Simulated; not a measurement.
**Molecular dynamics, with input and output: GeH4ClF (part 1 of 3)**

System: GeH4ClF.
Method: RKS PBE0/def2-SVP.

It belongs to a series of runs on one base structure; here: dynamics from the highest image of the converged band.

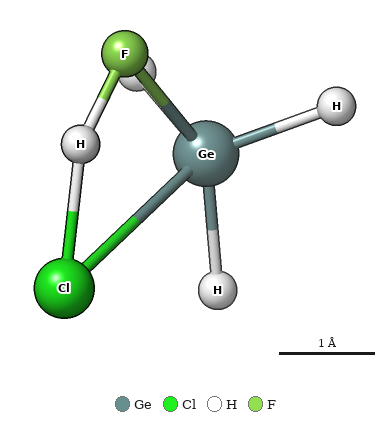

Figure 1. The structure as given in the input (ball-and-stick view, seen at an oblique angle). Sticks mark near contacts.

## Input
```yaml
crystal:
  periodic: [false, false, false]
  atoms:
    - { symbol: Ge, position_ang: [-0.193172, 0.0, -0.165841] }
    - { symbol: Cl, position_ang: [0.040022, 0.0, 2.530784] }
    - { symbol: H, position_ang: [1.326835, 0.0, 0.04954] }
    - { symbol: H, position_ang: [-0.613644, 1.301965, -0.852768] }
    - { symbol: H, position_ang: [-0.613644, -1.301965, -0.852768] }
    - { symbol: F, position_ang: [-1.903704, 0.0, 0.854307] }
    - { symbol: H, position_ang: [-1.325192, 0.0, 1.839945] }
basis:
  gaussian: { orbitals: def2-SVP }
hamiltonian:
  xc: pbe0
md:
  timestep: 0.5
  n_steps: 200
  ensemble: nve
  temperature: 300.0
  initial_velocities: maxwell_boltzmann
  seed: 8921
```

Hardware: 2 threads of Arm Neoverse V1, 24 GiB of memory available, shared host.

Command:
```bash
dft run input.yaml --threads 2 --pin off --max-ram 3072MiB --backend cpu --events-out ev --progress --plain --runs-dir out
```

## What the program printed
```
Engine: dft, aarch64-unknown-linux-gnu
Functional definition: PBE0
  parameter a = 0.25
  parameter kappa = 0.804
  parameter beta = 0.06672455060314922
  exchange = (1 - a)*pbe_x(kappa = kappa, mu = beta*pi^2/3) + a*exact_x
  correlation = pbe_c(beta = beta)
874 factors; integrals over basis functions are off by at most 3.4e-4 eV
mean field evaluation 1: about -71794.2954 eV, gradient 2.9e1 eV
mean field evaluation 2: about -71793.1085 eV, gradient 4.1e1 eV
mean field evaluation 4: about -71795.5457 eV, gradient 1.2e0 eV
mean field evaluation 8: about -71795.5558 eV, gradient 1.7e-2 eV
mean field -71795.55583198 eV, -2638.4380120496 hartree, gradient 7.1e-5 eV, S^2 0.000000; 0 other end points of the search recorded, 0 dependent functions left out
the calculation of the forces begins
reference -71795.55585460 eV, -2638.4380128810 hartree; 31, 31 occupied and 53, 53 virtual orbitals, 874 factors
md step     0: t =     0.00 fs  T =   300.0 K  F+E_penalty+E_count = -71795.55583198 eV  E_kin = 0.193890 eV  conserved = -71795.36194198 eV  (25 SCF iters)
these checks for a lower state are left out or cut short: starts, cluster_reference, orbital_swaps, neighbouring_geometries, increment
874 factors; integrals over basis functions are off by at most 3.3e-4 eV
mean field evaluation 16: about -71795.5464 eV, gradient 2.2e-3 eV
mean field -71795.55399381 eV, -2638.4379444982 hartree, gradient 5.8e-6 eV, S^2 0.000000; 0 other end points of the search recorded, 0 dependent functions left out
the calculation of the forces begins
reference -71795.55401644 eV, -2638.4379453299 hartree; 31, 31 occupied and 53, 53 virtual orbitals, 874 factors
md step     1: t =     0.50 fs  T =   297.2 K  F+E_penalty+E_count = -71795.55399381 eV  E_kin = 0.192069 eV  conserved = -71795.36192518 eV  (29 SCF iters)
[... from here on the SCF iterations and repeated set-up lines of each step are left out, up to the last step ...]
md step     2: t =     1.00 fs  T =   289.2 K  F+E_penalty+E_count = -71795.54877122 eV  E_kin = 0.186892 eV  conserved = -71795.36187909 eV  (29 SCF iters)
md step     3: t =     1.50 fs  T =   277.1 K  F+E_penalty+E_count = -71795.54089193 eV  E_kin = 0.179081 eV  conserved = -71795.36181045 eV  (29 SCF iters)
md step     4: t =     2.00 fs  T =   262.6 K  F+E_penalty+E_count = -71795.53144278 eV  E_kin = 0.169713 eV  conserved = -71795.36172992 eV  (29 SCF iters)
md step     5: t =     2.50 fs  T =   247.6 K  F+E_penalty+E_count = -71795.52168957 eV  E_kin = 0.160037 eV  conserved = -71795.36165273 eV  (30 SCF iters)
md step     6: t =     3.00 fs  T =   234.0 K  F+E_penalty+E_count = -71795.51284268 eV  E_kin = 0.151249 eV  conserved = -71795.36159412 eV  (29 SCF iters)
md step     7: t =     3.50 fs  T =   223.2 K  F+E_penalty+E_count = -71795.50582386 eV  E_kin = 0.144259 eV  conserved = -71795.36156512 eV  (30 SCF iters)
md step     8: t =     4.00 fs  T =   215.9 K  F+E_penalty+E_count = -71795.50109171 eV  E_kin = 0.139521 eV  conserved = -71795.36157043 eV  (29 SCF iters)
md step     9: t =     4.50 fs  T =   211.9 K  F+E_penalty+E_count = -71795.49856971 eV  E_kin = 0.136963 eV  conserved = -71795.36160683 eV  (29 SCF iters)
md step    10: t =     5.00 fs  T =   210.5 K  F+E_penalty+E_count = -71795.49769588 eV  E_kin = 0.136032 eV  conserved = -71795.36166390 eV  (30 SCF iters)
md step    11: t =     5.50 fs  T =   210.2 K  F+E_penalty+E_count = -71795.49757892 eV  E_kin = 0.135851 eV  conserved = -71795.36172792 eV  (30 SCF iters)
md step    12: t =     6.00 fs  T =   209.5 K  F+E_penalty+E_count = -71795.49721359 eV  E_kin = 0.135429 eV  conserved = -71795.36178496 eV  (30 SCF iters)
md step    13: t =     6.50 fs  T =   207.1 K  F+E_penalty+E_count = -71795.49570059 eV  E_kin = 0.133877 eV  conserved = -71795.36182332 eV  (29 SCF iters)
md step    14: t =     7.00 fs  T =   202.1 K  F+E_penalty+E_count = -71795.49242454 eV  E_kin = 0.130587 eV  conserved = -71795.36183709 eV  (29 SCF iters)
md step    15: t =     7.50 fs  T =   193.9 K  F+E_penalty+E_count = -71795.48715500 eV  E_kin = 0.125330 eV  conserved = -71795.36182510 eV  (29 SCF iters)
md step    16: t =     8.00 fs  T =   183.0 K  F+E_penalty+E_count = -71795.48006844 eV  E_kin = 0.118278 eV  conserved = -71795.36179055 eV  (29 SCF iters)
md step    17: t =     8.50 fs  T =   170.1 K  F+E_penalty+E_count = -71795.47170068 eV  E_kin = 0.109961 eV  conserved = -71795.36173996 eV  (25 SCF iters)
md step    18: t =     9.00 fs  T =   156.5 K  F+E_penalty+E_count = -71795.46284961 eV  E_kin = 0.101168 eV  conserved = -71795.36168115 eV  (29 SCF iters)
md step    19: t =     9.50 fs  T =   143.6 K  F+E_penalty+E_count = -71795.45445254 eV  E_kin = 0.092831 eV  conserved = -71795.36162156 eV  (24 SCF iters)
md step    20: t =    10.00 fs  T =   132.9 K  F+E_penalty+E_count = -71795.44745963 eV  E_kin = 0.085891 eV  conserved = -71795.36156891 eV  (24 SCF iters)
md step    21: t =    10.50 fs  T =   125.6 K  F+E_penalty+E_count = -71795.44271344 eV  E_kin = 0.081184 eV  conserved = -71795.36152934 eV  (25 SCF iters)
md step    22: t =    11.00 fs  T =   122.8 K  F+E_penalty+E_count = -71795.44084931 eV  E_kin = 0.079342 eV  conserved = -71795.36150737 eV  (23 SCF iters)
md step    23: t =    11.50 fs  T =   124.9 K  F+E_penalty+E_count = -71795.44222156 eV  E_kin = 0.080716 eV  conserved = -71795.36150568 eV  (23 SCF iters)
md step    24: t =    12.00 fs  T =   132.0 K  F+E_penalty+E_count = -71795.44686067 eV  E_kin = 0.085336 eV  conserved = -71795.36152477 eV  (23 SCF iters)
md step    25: t =    12.50 fs  T =   143.7 K  F+E_penalty+E_count = -71795.45446567 eV  E_kin = 0.092903 eV  conserved = -71795.36156283 eV  (23 SCF iters)
md step    26: t =    13.00 fs  T =   159.1 K  F+E_penalty+E_count = -71795.46443432 eV  E_kin = 0.102819 eV  conserved = -71795.36161565 eV  (23 SCF iters)
md step    27: t =    13.50 fs  T =   176.8 K  F+E_penalty+E_count = -71795.47593178 eV  E_kin = 0.114255 eV  conserved = -71795.36167682 eV  (23 SCF iters)
md step    28: t =    14.00 fs  T =   195.4 K  F+E_penalty+E_count = -71795.48799435 eV  E_kin = 0.126256 eV  conserved = -71795.36173800 eV  (23 SCF iters)
md step    29: t =    14.50 fs  T =   213.3 K  F+E_penalty+E_count = -71795.49966174 eV  E_kin = 0.137871 eV  conserved = -71795.36179052 eV  (23 SCF iters)
md step    30: t =    15.00 fs  T =   229.5 K  F+E_penalty+E_count = -71795.51012000 eV  E_kin = 0.148295 eV  conserved = -71795.36182511 eV  (23 SCF iters)
md step    31: t =    15.50 fs  T =   242.9 K  F+E_penalty+E_count = -71795.51884027 eV  E_kin = 0.157005 eV  conserved = -71795.36183508 eV  (29 SCF iters)
md step    32: t =    16.00 fs  T =   253.5 K  F+E_penalty+E_count = -71795.52568246 eV  E_kin = 0.163865 eV  conserved = -71795.36181739 eV  (29 SCF iters)
md step    33: t =    16.50 fs  T =   261.7 K  F+E_penalty+E_count = -71795.53094025 eV  E_kin = 0.169166 eV  conserved = -71795.36177401 eV  (29 SCF iters)
md step    34: t =    17.00 fs  T =   268.6 K  F+E_penalty+E_count = -71795.53530630 eV  E_kin = 0.173594 eV  conserved = -71795.36171250 eV  (23 SCF iters)
md step    35: t =    17.50 fs  T =   275.6 K  F+E_penalty+E_count = -71795.53975129 eV  E_kin = 0.178106 eV  conserved = -71795.36164533 eV  (24 SCF iters)
md step    36: t =    18.00 fs  T =   284.3 K  F+E_penalty+E_count = -71795.54533026 eV  E_kin = 0.183743 eV  conserved = -71795.36158706 eV  (24 SCF iters)
md step    37: t =    18.50 fs  T =   296.2 K  F+E_penalty+E_count = -71795.55295505 eV  E_kin = 0.191404 eV  conserved = -71795.36155143 eV  (24 SCF iters)
md step    38: t =    19.00 fs  T =   312.0 K  F+E_penalty+E_count = -71795.56318357 eV  E_kin = 0.201636 eV  conserved = -71795.36154758 eV  (25 SCF iters)
md step    39: t =    19.50 fs  T =   331.9 K  F+E_penalty+E_count = -71795.57608107 eV  E_kin = 0.214503 eV  conserved = -71795.36157760 eV  (23 SCF iters)
md step    40: t =    20.00 fs  T =   355.2 K  F+E_penalty+E_count = -71795.59118952 eV  E_kin = 0.229553 eV  conserved = -71795.36163606 eV  (29 SCF iters)
md step    41: t =    20.50 fs  T =   380.5 K  F+E_penalty+E_count = -71795.60761216 eV  E_kin = 0.245901 eV  conserved = -71795.36171162 eV  (29 SCF iters)
md step    42: t =    21.00 fs  T =   406.0 K  F+E_penalty+E_count = -71795.62418855 eV  E_kin = 0.262398 eV  conserved = -71795.36179027 eV  (29 SCF iters)
md step    43: t =    21.50 fs  T =   429.9 K  F+E_penalty+E_count = -71795.63971286 eV  E_kin = 0.277854 eV  conserved = -71795.36185856 eV  (29 SCF iters)
md step    44: t =    22.00 fs  T =   450.6 K  F+E_penalty+E_count = -71795.65314484 eV  E_kin = 0.291239 eV  conserved = -71795.36190621 eV  (29 SCF iters)
md step    45: t =    22.50 fs  T =   467.0 K  F+E_penalty+E_count = -71795.66377355 eV  E_kin = 0.301846 eV  conserved = -71795.36192722 eV  (29 SCF iters)
md step    46: t =    23.00 fs  T =   478.7 K  F+E_penalty+E_count = -71795.67131357 eV  E_kin = 0.309394 eV  conserved = -71795.36191987 eV  (29 SCF iters)
md step    47: t =    23.50 fs  T =   485.9 K  F+E_penalty+E_count = -71795.67593218 eV  E_kin = 0.314046 eV  conserved = -71795.36188642 eV  (29 SCF iters)
md step    48: t =    24.00 fs  T =   489.5 K  F+E_penalty+E_count = -71795.67821596 eV  E_kin = 0.316384 eV  conserved = -71795.36183165 eV  (29 SCF iters)
md step    49: t =    24.50 fs  T =   491.0 K  F+E_penalty+E_count = -71795.67909102 eV  E_kin = 0.317328 eV  conserved = -71795.36176274 eV  (29 SCF iters)
md step    50: t =    25.00 fs  T =   492.1 K  F+E_penalty+E_count = -71795.67970461 eV  E_kin = 0.318016 eV  conserved = -71795.36168882 eV  (29 SCF iters)
md step    51: t =    25.50 fs  T =   494.6 K  F+E_penalty+E_count = -71795.68127504 eV  E_kin = 0.319655 eV  conserved = -71795.36162042 eV  (29 SCF iters)
md step    52: t =    26.00 fs  T =   500.3 K  F+E_penalty+E_count = -71795.68491879 eV  E_kin = 0.323350 eV  conserved = -71795.36156895 eV  (29 SCF iters)
md step    53: t =    26.50 fs  T =   510.5 K  F+E_penalty+E_count = -71795.69147028 eV  E_kin = 0.329926 eV  conserved = -71795.36154441 eV  (28 SCF iters)
md step    54: t =    27.00 fs  T =   525.7 K  F+E_penalty+E_count = -71795.70132524 eV  E_kin = 0.339772 eV  conserved = -71795.36155319 eV  (28 SCF iters)
md step    55: t =    27.50 fs  T =   545.8 K  F+E_penalty+E_count = -71795.71434300 eV  E_kin = 0.352747 eV  conserved = -71795.36159575 eV  (28 SCF iters)
md step    56: t =    28.00 fs  T =   569.7 K  F+E_penalty+E_count = -71795.72984097 eV  E_kin = 0.368174 eV  conserved = -71795.36166653 eV  (24 SCF iters)
md step    57: t =    28.50 fs  T =   595.6 K  F+E_penalty+E_count = -71795.74669170 eV  E_kin = 0.384938 eV  conserved = -71795.36175345 eV  (29 SCF iters)
md step    58: t =    29.00 fs  T =   621.5 K  F+E_penalty+E_count = -71795.76351425 eV  E_kin = 0.401673 eV  conserved = -71795.36184106 eV  (29 SCF iters)
md step    59: t =    29.50 fs  T =   645.2 K  F+E_penalty+E_count = -71795.77892103 eV  E_kin = 0.417008 eV  conserved = -71795.36191273 eV  (29 SCF iters)
md step    60: t =    30.00 fs  T =   665.1 K  F+E_penalty+E_count = -71795.79177755 eV  E_kin = 0.429823 eV  conserved = -71795.36195499 eV  (29 SCF iters)
md step    61: t =    30.50 fs  T =   680.0 K  F+E_penalty+E_count = -71795.80142312 eV  E_kin = 0.439465 eV  conserved = -71795.36195834 eV  (29 SCF iters)
md step    62: t =    31.00 fs  T =   689.9 K  F+E_penalty+E_count = -71795.80781892 eV  E_kin = 0.445899 eV  conserved = -71795.36191942 eV  (29 SCF iters)
md step    63: t =    31.50 fs  T =   695.9 K  F+E_penalty+E_count = -71795.81159284 eV  E_kin = 0.449750 eV  conserved = -71795.36184318 eV  (29 SCF iters)
md step    64: t =    32.00 fs  T =   699.7 K  F+E_penalty+E_count = -71795.81396037 eV  E_kin = 0.452218 eV  conserved = -71795.36174195 eV  (29 SCF iters)
md step    65: t =    32.50 fs  T =   703.8 K  F+E_penalty+E_count = -71795.81652344 eV  E_kin = 0.454889 eV  conserved = -71795.36163487 eV  (29 SCF iters)
md step    66: t =    33.00 fs  T =   710.9 K  F+E_penalty+E_count = -71795.82096710 eV  E_kin = 0.459423 eV  conserved = -71795.36154453 eV  (24 SCF iters)
md step    67: t =    33.50 fs  T =   722.9 K  F+E_penalty+E_count = -71795.82870752 eV  E_kin = 0.467216 eV  conserved = -71795.36149157 eV  (23 SCF iters)
md step    68: t =    34.00 fs  T =   741.3 K  F+E_penalty+E_count = -71795.84057120 eV  E_kin = 0.479082 eV  conserved = -71795.36148937 eV  (22 SCF iters)
md step    69: t =    34.50 fs  T =   766.0 K  F+E_penalty+E_count = -71795.85659096 eV  E_kin = 0.495052 eV  conserved = -71795.36153941 eV  (24 SCF iters)
md step    70: t =    35.00 fs  T =   795.8 K  F+E_penalty+E_count = -71795.87598525 eV  E_kin = 0.514355 eV  conserved = -71795.36162980 eV  (24 SCF iters)
md step    71: t =    35.50 fs  T =   828.7 K  F+E_penalty+E_count = -71795.89733995 eV  E_kin = 0.535600 eV  conserved = -71795.36173953 eV  (29 SCF iters)
md step    72: t =    36.00 fs  T =   862.0 K  F+E_penalty+E_count = -71795.91894428 eV  E_kin = 0.557102 eV  conserved = -71795.36184212 eV  (29 SCF iters)
md step    73: t =    36.50 fs  T =   893.2 K  F+E_penalty+E_count = -71795.93919619 eV  E_kin = 0.577282 eV  conserved = -71795.36191435 eV  (29 SCF iters)
md step    74: t =    37.00 fs  T =   920.7 K  F+E_penalty+E_count = -71795.95695943 eV  E_kin = 0.595017 eV  conserved = -71795.36194283 eV  (24 SCF iters)
md step    75: t =    37.50 fs  T =   943.6 K  F+E_penalty+E_count = -71795.97177484 eV  E_kin = 0.609848 eV  conserved = -71795.36192654 eV  (29 SCF iters)
md step    76: t =    38.00 fs  T =   962.4 K  F+E_penalty+E_count = -71795.98387789 eV  E_kin = 0.622002 eV  conserved = -71795.36187624 eV  (29 SCF iters)
md step    77: t =    38.50 fs  T =   978.2 K  F+E_penalty+E_count = -71795.99403432 eV  E_kin = 0.632224 eV  conserved = -71795.36181006 eV  (23 SCF iters)
md step    78: t =    39.00 fs  T =   992.6 K  F+E_penalty+E_count = -71796.00326469 eV  E_kin = 0.641518 eV  conserved = -71795.36174625 eV  (23 SCF iters)
md step    79: t =    39.50 fs  T =  1007.1 K  F+E_penalty+E_count = -71796.01256149 eV  E_kin = 0.650864 eV  conserved = -71795.36169790 eV  (23 SCF iters)
md step    80: t =    40.00 fs  T =  1022.8 K  F+E_penalty+E_count = -71796.02268620 eV  E_kin = 0.661017 eV  conserved = -71795.36166941 eV  (23 SCF iters)
md step    81: t =    40.50 fs  T =  1040.4 K  F+E_penalty+E_count = -71796.03409235 eV  E_kin = 0.672434 eV  conserved = -71795.36165838 eV  (23 SCF iters)
md step    82: t =    41.00 fs  T =  1060.3 K  F+E_penalty+E_count = -71796.04695640 eV  E_kin = 0.685297 eV  conserved = -71795.36165913 eV  (23 SCF iters)
md step    83: t =    41.50 fs  T =  1082.5 K  F+E_penalty+E_count = -71796.06126275 eV  E_kin = 0.699596 eV  conserved = -71795.36166639 eV  (23 SCF iters)
md step    84: t =    42.00 fs  T =  1106.6 K  F+E_penalty+E_count = -71796.07688351 eV  E_kin = 0.715206 eV  conserved = -71795.36167784 eV  (23 SCF iters)
md step    85: t =    42.50 fs  T =  1132.5 K  F+E_penalty+E_count = -71796.09361663 eV  E_kin = 0.731922 eV  conserved = -71795.36169430 eV  (23 SCF iters)
md step    86: t =    43.00 fs  T =  1159.6 K  F+E_penalty+E_count = -71796.11117926 eV  E_kin = 0.749462 eV  conserved = -71795.36171747 eV  (23 SCF iters)
md step    87: t =    43.50 fs  T =  1187.4 K  F+E_penalty+E_count = -71796.12918157 eV  E_kin = 0.767433 eV  conserved = -71795.36174881 eV  (23 SCF iters)
md step    88: t =    44.00 fs  T =  1215.1 K  F+E_penalty+E_count = -71796.14710905 eV  E_kin = 0.785322 eV  conserved = -71795.36178718 eV  (23 SCF iters)
md step    89: t =    44.50 fs  T =  1241.7 K  F+E_penalty+E_count = -71796.16434143 eV  E_kin = 0.802513 eV  conserved = -71795.36182834 eV  (23 SCF iters)
md step    90: t =    45.00 fs  T =  1266.2 K  F+E_penalty+E_count = -71796.18021876 eV  E_kin = 0.818353 eV  conserved = -71795.36186599 eV  (23 SCF iters)
md step    91: t =    45.50 fs  T =  1287.7 K  F+E_penalty+E_count = -71796.19414641 eV  E_kin = 0.832255 eV  conserved = -71795.36189150 eV  (24 SCF iters)
md step    92: t =    46.00 fs  T =  1305.6 K  F+E_penalty+E_count = -71796.20572433 eV  E_kin = 0.843827 eV  conserved = -71795.36189720 eV  (24 SCF iters)
md step    93: t =    46.50 fs  T =  1319.8 K  F+E_penalty+E_count = -71796.21486622 eV  E_kin = 0.852988 eV  conserved = -71795.36187816 eV  (24 SCF iters)
md step    94: t =    47.00 fs  T =  1330.7 K  F+E_penalty+E_count = -71796.22187744 eV  E_kin = 0.860044 eV  conserved = -71795.36183371 eV  (24 SCF iters)
md step    95: t =    47.50 fs  T =  1339.5 K  F+E_penalty+E_count = -71796.22746305 eV  E_kin = 0.865694 eV  conserved = -71795.36176879 eV  (23 SCF iters)
md step    96: t =    48.00 fs  T =  1347.6 K  F+E_penalty+E_count = -71796.23264737 eV  E_kin = 0.870953 eV  conserved = -71795.36169400 eV  (23 SCF iters)
md step    97: t =    48.50 fs  T =  1356.9 K  F+E_penalty+E_count = -71796.23860532 eV  E_kin = 0.876981 eV  conserved = -71795.36162453 eV  (23 SCF iters)
md step    98: t =    49.00 fs  T =  1369.1 K  F+E_penalty+E_count = -71796.24642652 eV  E_kin = 0.884850 eV  conserved = -71795.36157659 eV  (23 SCF iters)
md step    99: t =    49.50 fs  T =  1385.3 K  F+E_penalty+E_count = -71796.25685971 eV  E_kin = 0.895296 eV  conserved = -71795.36156381 eV  (23 SCF iters)
md step   100: t =    50.00 fs  T =  1405.7 K  F+E_penalty+E_count = -71796.27010018 eV  E_kin = 0.908507 eV  conserved = -71795.36159307 eV  (23 SCF iters)
md step   101: t =    50.50 fs  T =  1429.7 K  F+E_penalty+E_count = -71796.28568686 eV  E_kin = 0.924027 eV  conserved = -71795.36166014 eV  (23 SCF iters)
md step   102: t =    51.00 fs  T =  1455.7 K  F+E_penalty+E_count = -71796.30256102 eV  E_kin = 0.940810 eV  conserved = -71795.36175122 eV  (23 SCF iters)
md step   103: t =    51.50 fs  T =  1481.4 K  F+E_penalty+E_count = -71796.31928374 eV  E_kin = 0.957438 eV  conserved = -71795.36184525 eV  (29 SCF iters)
md step   104: t =    52.00 fs  T =  1504.6 K  F+E_penalty+E_count = -71796.33436360 eV  E_kin = 0.972443 eV  conserved = -71795.36192017 eV  (29 SCF iters)
md step   105: t =    52.50 fs  T =  1523.5 K  F+E_penalty+E_count = -71796.34660149 eV  E_kin = 0.984642 eV  conserved = -71795.36195942 eV  (29 SCF iters)
md step   106: t =    53.00 fs  T =  1537.1 K  F+E_penalty+E_count = -71796.35535451 eV  E_kin = 0.993399 eV  conserved = -71795.36195587 eV  (29 SCF iters)
md step   107: t =    53.50 fs  T =  1545.3 K  F+E_penalty+E_count = -71796.36065450 eV  E_kin = 0.998742 eV  conserved = -71795.36191233 eV  (29 SCF iters)
```

The PBE0/def2-SVP dynamics run behind this (7 atoms in its input) took 6 min of wall time on 2 threads of Arm Neoverse V1. The machine was shared, and the program was a development build.
